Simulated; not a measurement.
```xyz
17
charge 0, multiplicity 1
Si    0.0000    0.0000    0.0000
C     1.4318    0.7856    0.9227
C     0.6011   -0.6428   -1.6566
H     1.3881   -1.3910   -1.5279
C    -1.3435    1.2797   -0.2760
C    -0.6895   -1.4226    1.0099
H     1.8572    1.6186    0.3564
H     1.1110    1.1728    1.8937
H     2.2316    0.0616    1.1010
H    -0.2130   -1.1093   -2.2182
H     1.0078    0.1659   -2.2700
H    -1.7164    1.6721    0.6740
H    -0.9699    2.1245   -0.8612
H    -2.1926    0.8509   -0.8153
H    -1.0466   -1.0785    1.9844
H     0.0718   -2.1876    1.1855
H    -1.5292   -1.9001    0.4975
```

Work out the structure from the coordinates.

It has 17 atoms: 4 carbon, 12 hydrogen and 1 silicon (C₄H₁₂Si). The point group is Td. Coordination: 1 Si tetrahedral; 4 C tetrahedral.

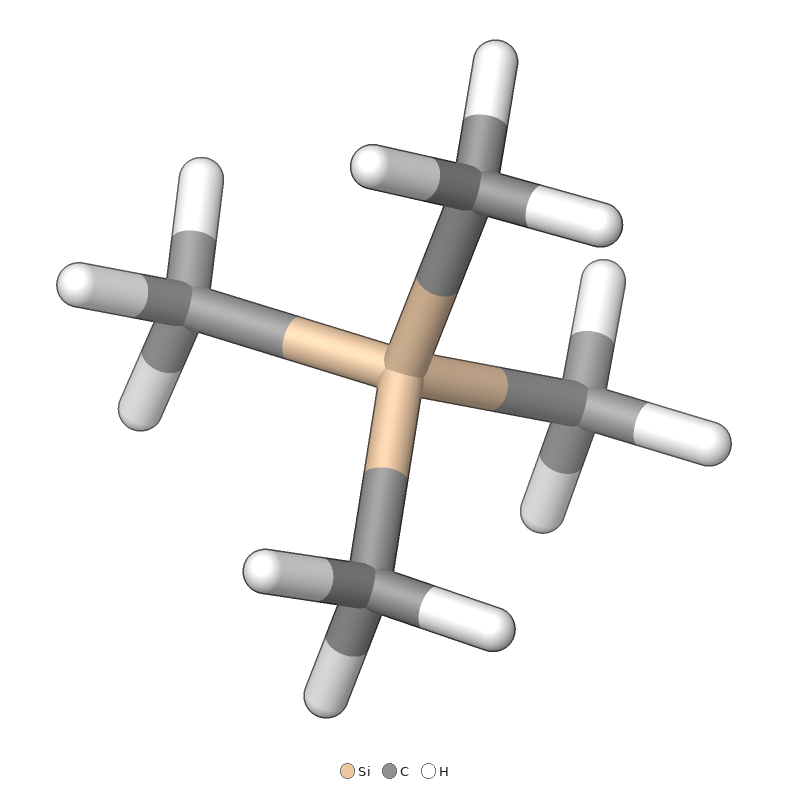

Figure made from data computed with an electronic-structure code.

The run behind this (17 atoms in its input) took 2.8 s (wall time) on 8 threads of Intel Xeon 6975P-C. Command: `dft run in.yaml --threads 8 --pin off --events-out ev --progress --plain --max-ram 19148MiB`. The host was shared, and the program was a development build.
